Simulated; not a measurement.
# Ti2W3N5: properties of a relaxed candidate, part 2 of 3

This session takes a relaxed cell of Ti2W3N5 and sets out to compute bands, density of states and charges and repeat the electronic structure at other levels of theory.

DFT PBE, scalar-relativistic, plane waves, PAW.

## Step 3: The same geometry with r2SCAN

The input, input.yaml:

```yaml
crystal:
  lattice:
    - [2.8774896278, 0.0, 0.0]
    - [-1.4387448139, 2.4919791168, 0.0]
    - [0.0, 0.0, 14.0690283121]
  atoms:
    - { symbol: Ti, position: [0.3333333333, 0.6666666667, 0.3006364712] }
    - { symbol: Ti, position: [0.3333333333, 0.6666666667, 0.6993635288] }
    - { symbol: W, position: [0.3333333333, 0.6666666667, 0.1018838856] }
    - { symbol: W, position: [0.3333333333, 0.6666666667, 0.5] }
    - { symbol: W, position: [0.3333333333, 0.6666666667, 0.8981161144] }
    - { symbol: "N", position: [0.0, 0.0, 0.0] }
    - { symbol: "N", position: [0.0, 0.0, 0.1977953111] }
    - { symbol: "N", position: [0.0, 0.0, 0.4029967134] }
    - { symbol: "N", position: [0.0, 0.0, 0.5970032866] }
    - { symbol: "N", position: [0.0, 0.0, 0.8022046889] }
basis:
  ecutwfc: 500
kpoints:
  mp_grid: { grid: [18, 18, 4] }
  band_path:
    path:
      - [[0.0, 0.0, 0.0], [0.5, 0.0, 0.0], [0.33333333, 0.33333333, 0.0], [0.0, 0.0, 0.0], [0.0, 0.0, 0.5], [0.5, 0.0, 0.5], [0.33333333, 0.33333333, 0.5], [0.0, 0.0, 0.5]]
      - [[0.5, 0.0, 0.5], [0.5, 0.0, 0.0]]
      - [[0.33333333, 0.33333333, 0.5], [0.33333333, 0.33333333, 0.0]]
    npoints: 14
hamiltonian:
  xc: r2scan
scf:
  occupations: { method: gaussian, width: 0.1 }
  n_extra_bands: 25
output:
  forces: true
  stress: true
  eigenvalues: true
  populations: true
  dos: { projected: true, de: 0.02, nscf_kmesh: { grid: [22, 22, 5] } }
  bader: true
```

The run is started by

```sh
dft run input.yaml --threads 1 --pin off --max-ram 2560MiB --backend cpu --events-out ev --progress --plain --runs-dir out
```

The log of the run:

```text
Warning: RAYON_NUM_THREADS=1 ignored (pool sized by the plan → 1); use --threads N
scf.n_extra_bands = 25 over 46 filled bands (N_el = 91.0): the run solves 71 bands
Engine: dft, x86_64-unknown-linux-gnu
Pseudopotentials: kind: paw
Pseudopotential: Ti, paw, valence charge 12, recommended cutoff 500 eV (meta_gga), Ti.paw
Pseudopotential: W, paw, valence charge 14, recommended cutoff 500 eV (meta_gga), W.paw
Pseudopotential: N, paw, valence charge 5, recommended cutoff 500 eV (meta_gga), N.paw
Functional definition: r2SCAN
  parameter k0 = 0.174
  parameter k1 = 0.065
  parameter a1 = 4.9479
  exchange = r2scan_x(k0 = k0, k1 = k1, a1 = a1)
  correlation = r2scan_c
Crystal: 10 atoms, lattice volume = 100.884 Å³
Basis set: ecut = 500 eV, 2547 PW (Γ), exchange–correlation on 96×96×432 points (64 copies of the dense FFT grid, shifted against one another)
Bands: 71, of which v1, the nominal top of the filled ones, is band 46 counted from 1 (45 counted from 0)
Symmetry: 12 space group operations
Space group: P-6m2 (ITA 187), of the structure as read, at distance tolerance 4.7e-5 Å
k-points: 111 of 1296 (time reversal used)
Non-local potential: Ti, projectors of the file, l = 0: 3, l = 1: 2, l = 2: 3, l = 3: 1
Non-local potential: W, projectors of the file, l = 0: 3, l = 1: 2, l = 2: 2, l = 3: 1
Non-local potential: N, projectors of the file, l = 0: 2, l = 1: 2, l = 2: 1
PAW form: soft (Blöchl's): semilocal exchange-correlation on the pseudo side does not see the compensation charge
PAW frozen core: Ti, regenerated for the run's functional (the file was generated under x = pbe(κ = 0.804, μ = 0.2195149727645171), c = pbe(β = 0.06672455060314922))
PAW frozen core: W, regenerated for the run's functional (the file was generated under x = pbe(κ = 0.804, μ = 0.2195149727645171), c = pbe(β = 0.06672455060314922))
PAW frozen core: N, regenerated for the run's functional (the file was generated under x = pbe(κ = 0.804, μ = 0.2195149727645171), c = pbe(β = 0.06672455060314922))
PAW one-centre angular grid: Ti, 590 points (default); XC on 160 Gauss nodes
PAW one-centre angular grid: W, 590 points (default); XC on 160 Gauss nodes
PAW one-centre angular grid: N, 302 points (default); XC on 160 Gauss nodes
Initial density: superposition of atomic densities (neutral atoms: chi_scale 0, normalization atom), corrected by the library's trained network
Initial wavefunctions: pseudopotential atomic-orbital guess
Functional: x = r2scan, c = r2scan; τ floored in thin density (d = 2e-4 eV/Å³)
SCF iter   1: F=—  HF=-38133.782653 eV  |F-HF|=—  |Δ(HF+E_count)|=         —  Δρ=1.45e-2  dr2=4.63e-1  dr2_τ=6.35e-1  ethr=1.77e-3  ⟨swp⟩=5.2  Hψ=32122  notcnv=0  defer=244
preconditioner: auto → Kerker (q_TF=auto, 2.682 Å⁻¹)  [metal: Δε(μ)=0.026 eV  Ē_g=12.187 eV  σ=0.100 eV  W_gap=0.14  n_scr=42 (ndim 8)  ℏωp=26.4 eV  f_vac=0.000  D(μ)=2.56/eV (n_scr^D=8)]
SCF iter   2: F=—  HF=-38134.255068 eV  |F-HF|=—  |Δ(HF+E_count)|=   4.72e-1  Δρ=9.76e-3  dr2=2.11e-1  dr2_τ=5.22e-3  ethr=5.09e-4  ⟨swp⟩=2.7  Hψ=12566  notcnv=0  defer=1959
SCF iter   3: F=—  HF=-38134.263879 eV  |F-HF|=—  |Δ(HF+E_count)|=   8.81e-3  Δρ=6.49e-3  dr2=7.27e-2  dr2_τ=1.12e-2  ethr=2.32e-4  ⟨swp⟩=2.0  Hψ=9177  notcnv=0  defer=1959
SCF iter   4: F=—  HF=-38134.256011 eV  |F-HF|=—  |Δ(HF+E_count)|=   7.87e-3  Δρ=2.42e-3  dr2=6.01e-3  dr2_τ=3.86e-4  ethr=7.99e-5  ⟨swp⟩=2.0  Hψ=7619  notcnv=0  defer=1955
SCF iter   5: F=—  HF=-38134.255747 eV  |F-HF|=—  |Δ(HF+E_count)|=   2.64e-4  Δρ=7.99e-4  dr2=4.33e-3  dr2_τ=1.29e-4  ethr=6.60e-6  ⟨swp⟩=2.3  Hψ=10063  notcnv=0  defer=1950
SCF iter   6: F=—  HF=-38134.255588 eV  |F-HF|=—  |Δ(HF+E_count)|=   1.60e-4  Δρ=3.45e-4  dr2=2.21e-4  dr2_τ=1.23e-5  ethr=4.76e-6  ⟨swp⟩=1.5  Hψ=6259  notcnv=0  defer=1950
SCF iter   7: F=—  HF=-38134.255597 eV  |F-HF|=—  |Δ(HF+E_count)|=   9.79e-6  Δρ=1.12e-4  dr2=4.25e-5  dr2_τ=1.56e-6  ethr=2.43e-7  ⟨swp⟩=2.0  Hψ=8137  notcnv=0  defer=1950
SCF iter   8: F=—  HF=-38134.255607 eV  |F-HF|=—  |Δ(HF+E_count)|=   9.22e-6  Δρ=6.17e-5  dr2=7.05e-6  dr2_τ=7.25e-7  ethr=4.66e-8  ⟨swp⟩=2.2  Hψ=9163  notcnv=0  defer=1950
SCF iter   9: F=—  HF=-38134.255606 eV  |F-HF|=—  |Δ(HF+E_count)|=   7.71e-7  Δρ=1.34e-5  dr2=4.26e-7  dr2_τ=2.19e-8  ethr=7.75e-9  ⟨swp⟩=2.0  Hψ=8624  notcnv=0  defer=1950
SCF iter  10: F=-38134.255606 eV  HF=-38134.255606 eV  |F-HF|=1.74e-8  |Δ(HF+E_count)|=   5.06e-8  Δρ=4.66e-6  dr2=3.71e-8  dr2_τ=2.54e-9  ethr=1.10e-10  ⟨swp⟩=11.3  Hψ=36654  notcnv=0
SCF 1 converged in 10 iterations: F = -38134.255606 eV  dr2 = 3.71e-8
NSCF: frozen V_eff on 129 k-points
NSCF: frozen V_eff on 156 k-points
SCF converged after 10 iterations
Free energy (F): -38134.255606 eV
Harris-Foulkes:  -38134.255606 eV  (|F-HF|=1.74e-8)
Internal energy: -38134.243345 eV  (E = F + TS)
E sigma→0 (E₀):  -38134.249476 eV
Entropy (-TS):   -0.012260 eV (-1.226 meV/atom)
Fermi energy:    20.273946 eV
--- Per-component energies (eV) ---
  E_band       = -437.352882
  E_kinetic    = 2567.735744
  E_local      = -3809.226864  (includes V_loc(G=0)·N_el)
  E_nonlocal   = 238.352048
  E_hartree    = 1408.017534
  E_xc         = -1237.934470
  E_vxc        = -1476.105237  (∫ρ·V_xc dr)
  E_paw        = -28536.019754  (= ΣΔE_a)
  E_vpaw       = -856.361184  (= ΣTr[D̂ρ^β])
  E_aug_tail   = 0.000149  (compensation charges beyond the density's cutoff)
  E_vtau       = 82.215888  (kinetic-family band-sum trace: ∫τ·v_τ [+ j·A + Jᵃ·Aᵃ] dr)
  E_ewald      = -8762.749149
  E_core_change = -2.418584  (= ΣΔE_core)
  E_smearing   = -0.012260  (= −TS)
  E_closure    = -0.000000  (closes the sum)
  Σ components = -38134.255606   (vs F -38134.255606, Δ=0.00e0)
--- Forces (eV/Å), atoms counted from 1 ---
  atom   1  Ti     0.00000000     0.00000000     0.00228090
  atom   2  Ti    -0.00000000    -0.00000000    -0.00228090
  atom   3  W     -0.00000000    -0.00000000     0.05952652
  atom   4  W      0.00000000     0.00000000     0.00000000
  atom   5  W      0.00000000    -0.00000000    -0.05952652
  atom   6  N     -0.00000000    -0.00000000     0.00000000
  atom   7  N      0.00000000    -0.00000000    -0.20807967
  atom   8  N      0.00000000    -0.00000000     0.16960235
  atom   9  N      0.00000000    -0.00000000    -0.16960235
  atom  10  N      0.00000000    -0.00000000     0.20807967
  max |Σ_I F_I| component: 4.26e-16 eV/Å
--- Stress (GPa, compression-positive) ---
       -4.694454       0.000000      -0.000000
       -0.000000      -4.694454      -0.000000
       -0.000000      -0.000000      -5.097470
  P = ⅓ Tr σ = -4.8288 GPa (-48.288 kbar)
--- Band table (eV; the first three rows and the last of 111) ---
  k-point 0: bands = ["-57.7272", "-57.7072", "-57.4968", "-39.4700", "-39.4698", "-21.8070", "-21.4320", "-21.2921", "-20.8831", "-20.8831", "-20.8514", "-20.8514", "-20.6659", "-20.6659", "-14.9370", "-14.9172", "-14.3059", "-14.3059", "-14.3058", "-14.3058", "0.0294", "1.2344", "1.7308", "2.6714", "3.1809", "9.6894", "10.6964", "12.2070", "13.7629", "13.7629", "14.0830", "14.7627", "14.7627", "14.9325", "14.9325", "15.2101", "15.2101", "15.6399", "15.8849", "15.8849", "16.3883", "18.3239", "18.4529", "18.7263", "18.7263", "19.7781", "19.7781", "20.5687", "20.5687", "20.6137", "20.6137", "20.9831", "21.4117", "22.1600", "22.1600", "22.3173", "22.3924", "22.3924", "22.9459", "22.9459", "23.0241", "23.0241", "23.6883", "23.6902", "23.6902", "23.7063", "23.7063", "24.5020", "27.1470", "27.1647", "31.0122"]
  k-point 1: bands = ["-57.7272", "-57.7072", "-57.4968", "-39.4700", "-39.4698", "-21.8070", "-21.4319", "-21.2922", "-20.8831", "-20.8831", "-20.8514", "-20.8514", "-20.6659", "-20.6659", "-14.9365", "-14.9176", "-14.3059", "-14.3059", "-14.3057", "-14.3057", "0.0330", "1.1836", "1.8374", "2.5578", "3.2370", "9.6254", "10.8734", "12.0048", "13.7630", "13.7630", "14.3103", "14.7566", "14.7566", "14.9421", "14.9421", "15.2066", "15.2066", "15.3472", "15.8845", "15.8845", "16.6722", "17.7709", "18.7306", "18.7306", "19.0044", "19.8226", "19.8226", "20.2310", "20.2310", "20.6866", "21.0383", "21.0383", "21.5715", "21.9946", "21.9946", "22.2380", "22.2380", "22.3280", "23.0921", "23.0921", "23.1681", "23.1681", "23.6095", "23.6095", "23.6326", "23.6812", "23.6812", "24.6034", "26.5521", "27.9810", "30.0522"]
  k-point 2: bands = ["-57.7272", "-57.7072", "-57.4968", "-39.4700", "-39.4698", "-21.8070", "-21.4318", "-21.2923", "-20.8832", "-20.8832", "-20.8514", "-20.8514", "-20.6659", "-20.6659", "-14.9361", "-14.9182", "-14.3059", "-14.3059", "-14.3057", "-14.3057", "0.0367", "1.1427", "1.9590", "2.4309", "3.2814", "9.5714", "11.1025", "11.7534", "13.7631", "13.7631", "14.6846", "14.7511", "14.7511", "14.9488", "14.9513", "14.9513", "15.2030", "15.2030", "15.8841", "15.8841", "17.0832", "17.2937", "18.7350", "18.7350", "19.3579", "19.9290", "19.9290", "20.0154", "20.0154", "20.3955", "21.5250", "21.5250", "21.5389", "21.5389", "21.6679", "22.1888", "22.1888", "22.3368", "23.1741", "23.1741", "23.4001", "23.4001", "23.4895", "23.4895", "23.5849", "23.6107", "23.6107", "24.7052", "26.3071", "28.8973", "29.0378"]
  k-point 110: bands = ["-57.6456", "-57.6266", "-57.4157", "-39.3572", "-39.3571", "-21.5808", "-21.5746", "-21.5193", "-21.5083", "-21.4591", "-21.3502", "-21.2786", "-21.2517", "-21.0836", "-14.7739", "-14.7731", "-14.7705", "-14.7583", "-14.7269", "-14.7264", "1.8740", "3.1439", "3.1584", "3.2761", "3.5372", "10.2973", "11.2087", "11.5494", "11.7179", "12.0697", "12.5235", "12.8993", "13.0932", "13.3780", "13.3986", "13.8052", "14.0205", "14.3203", "14.5546", "15.3340", "17.3206", "17.9081", "18.0835", "19.9609", "20.0854", "20.1407", "20.8426", "21.2973", "21.4215", "21.5099", "21.5466", "22.2828", "22.4944", "23.0487", "23.2068", "23.2736", "23.3871", "24.0325", "24.5484", "24.7936", "24.9012", "25.0935", "25.7004", "25.8166", "26.4387", "29.3677", "29.6075", "30.6207", "30.9126", "30.9454", "31.9897"]
--- Löwdin populations: 10 sites ---
  site symbol       q [e]
     0     Ti     11.2704
     1     Ti     11.2704
     2      W     13.1181
     3      W     13.0414
     4      W     13.1181
     5      N      5.7239
     6      N      5.7313
     7      N      5.7534
     8      N      5.7534
     9      N      5.7313
  spilling = 0.005366 (of n_electrons = 91.000000)
--- Bader charges: 10 sites ---
  site symbol  charge [e]  shift [e]
     0     Ti      1.3915     0.0009
     1     Ti      1.3915     0.0009
     2      W      1.6140     0.0023
     3      W      1.7090     0.0022
     4      W      1.6139     0.0023
     5      N     -1.5206     0.0026
     6      N     -1.5399     0.0014
     7      N     -1.5597     0.0015
     8      N     -1.5597     0.0015
     9      N     -1.5399     0.0014
  estimated error of the sums over rays = 7.0e-4 e
```

Wall time 12 min (1 thread of AMD EPYC (Zen 3), shared host); peak memory 1.4 GiB.

Per atom:

| atom | Löwdin electrons | Bader charge (e) | Bader volume (Å³) |
| --- | --- | --- | --- |
| Ti1 | 11.27 | +1.39 | 9.5 |
| Ti2 | 11.27 | +1.39 | 9.5 |
| W3 | 13.12 | +1.61 | 11.2 |
| W4 | 13.04 | +1.71 | 11.0 |
| W5 | 13.12 | +1.61 | 11.2 |
| N6 | 5.72 | -1.52 | 9.1 |
| N7 | 5.73 | -1.54 | 9.8 |
| N8 | 5.75 | -1.56 | 9.9 |
| N9 | 5.75 | -1.56 | 9.9 |
| N10 | 5.73 | -1.54 | 9.8 |

The Löwdin counts miss 0.49 of the 91 electrons, which the atomic orbitals do not span, so they are no charges.

From bands.tsv, the levels nearest the Fermi level at the path's corners, in eV from the Fermi level:

| point | band 43 | band 44 | band 45 | band 46 | band 47 | band 48 | band 49 | band 50 |
| --- | --- | --- | --- | --- | --- | --- | --- | --- |
| Γ | -1.82 | -1.55 | -1.55 | -0.50 | -0.50 | 0.29 | 0.29 | 0.34 |
| M | -2.99 | -0.99 | -0.83 | 1.44 | 1.51 | 1.53 | 2.24 | 2.30 |
| K | -2.11 | -0.36 | -0.15 | 0.13 | 0.17 | 0.69 | 1.03 | 1.18 |
| Γ | -1.82 | -1.55 | -1.55 | -0.50 | -0.50 | 0.29 | 0.29 | 0.34 |
| A | -1.54 | -1.54 | -0.92 | -0.34 | -0.34 | -0.26 | -0.26 | 0.12 |
| L | -2.75 | -0.98 | -0.84 | 1.49 | 1.51 | 1.60 | 1.93 | 2.13 |
| H | -2.19 | -0.31 | -0.19 | -0.13 | 0.57 | 1.02 | 1.15 | 1.24 |
| A | -1.54 | -1.54 | -0.92 | -0.34 | -0.34 | -0.26 | -0.26 | 0.12 |
| L | -2.75 | -0.98 | -0.84 | 1.49 | 1.51 | 1.60 | 1.93 | 2.13 |
| M | -2.99 | -0.99 | -0.83 | 1.44 | 1.51 | 1.53 | 2.24 | 2.30 |
| H | -2.19 | -0.31 | -0.19 | -0.13 | 0.57 | 1.02 | 1.15 | 1.24 |
| K | -2.11 | -0.36 | -0.15 | 0.13 | 0.17 | 0.69 | 1.03 | 1.18 |

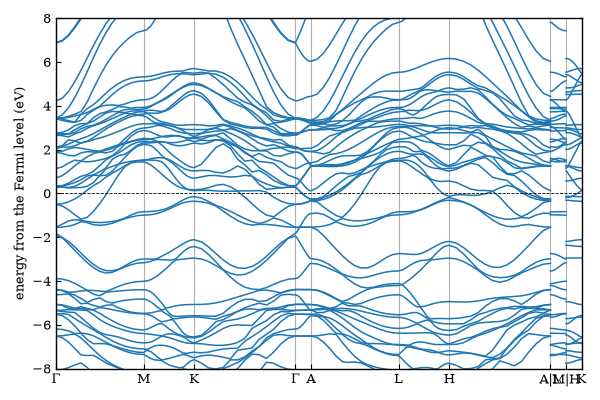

Bands along the path. Deeper bands lie below the window drawn.

States per cell in windows of 1 eV, from dos.tsv and pdos.tsv (zero at the Fermi level):

```
from  to  total  Ti 3d  W 5d  N 2p
  -8  -7   5.24   0.33  1.25  3.18
  -7  -6   6.36   0.36  1.57  4.04
  -6  -5   7.70   0.62  1.59  5.21
  -5  -4   3.72   0.40  1.00  2.18
  -4  -3   3.84   0.32  2.50  0.81
  -3  -2   1.23   0.09  0.81  0.26
  -2  -1   2.44   1.44  0.59  0.18
  -1   0   2.53   1.44  0.71  0.19
   0   1   4.52   1.29  2.34  0.66
   1   2   8.00   2.72  3.71  1.05
   2   3  10.01   3.95  3.92  1.21
   3   4   9.54   4.16  2.87  1.66
   4   5   5.48   1.35  1.96  1.70
   5   6   2.56   0.47  0.74  0.91
```

A further 58 or so states lie below the table's range.

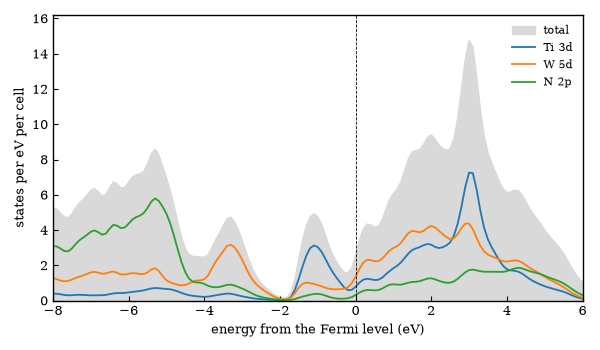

Total and projected density of states, smoothed over about 0.40 eV.

(Part 2 of 3 ends here.)
